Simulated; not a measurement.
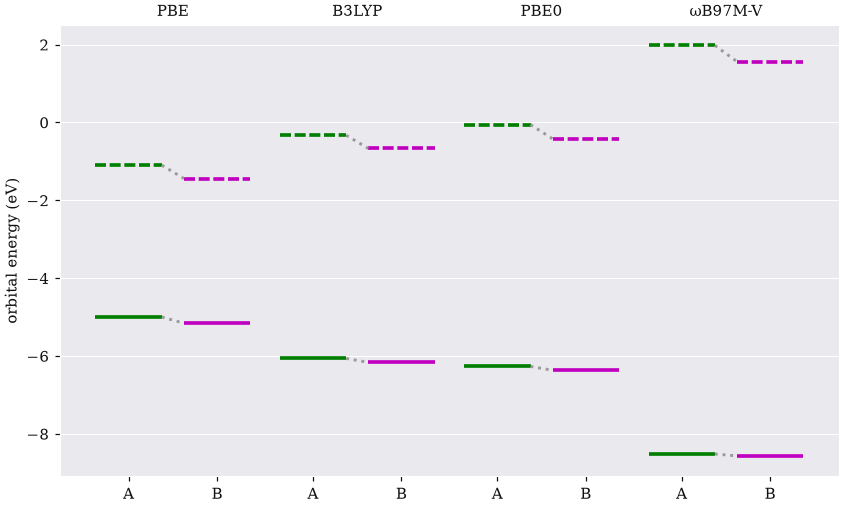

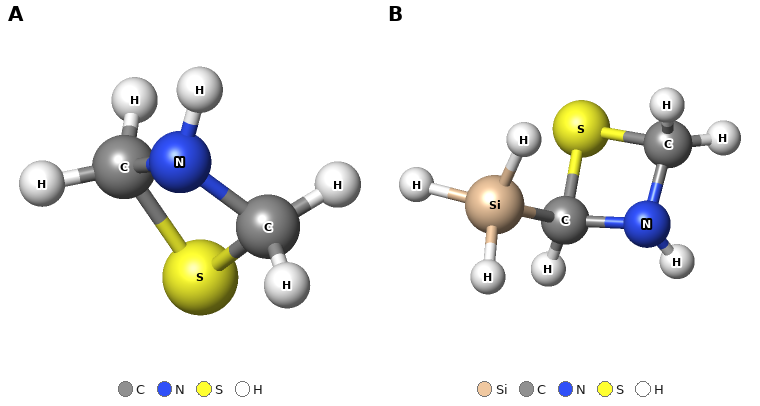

One change: A, C₂H₅NS (SMILES C1NCS1), becomes B, C₂H₇NSSi (SMILES [SiH3][C@@H]1NCS1). H on C is replaced by SiH₃. HOMO (solid) and LUMO (dashed) computed in def2-TZVPP at PBE0-D4/def2-TZVP geometries, both minima by their frequencies, gas phase. Empty levels above zero depend strongly on the basis.

What does the change do to HOMO and LUMO?

Answer. PBE: the HOMO falls by 0.16 eV, the LUMO falls by 0.34 eV, and the separation goes from 3.90 to 3.72 eV. B3LYP: the HOMO falls by 0.10 eV, the LUMO falls by 0.34 eV, and the separation goes from 5.73 to 5.49 eV. PBE0: the HOMO falls by 0.10 eV, the LUMO falls by 0.36 eV, and the separation goes from 6.21 to 5.95 eV. ωB97M-V: the HOMO falls by 0.05 eV, the LUMO falls by 0.42 eV, and the separation goes from 10.49 to 10.13 eV.

Do the functionals agree on the effect?

Answer. They agree on the direction for both levels; the HOMO shift lies between −0.16 and −0.05 eV and the LUMO shift between −0.42 and −0.34 eV, while the separations themselves differ by up to 6.6 eV between functionals.
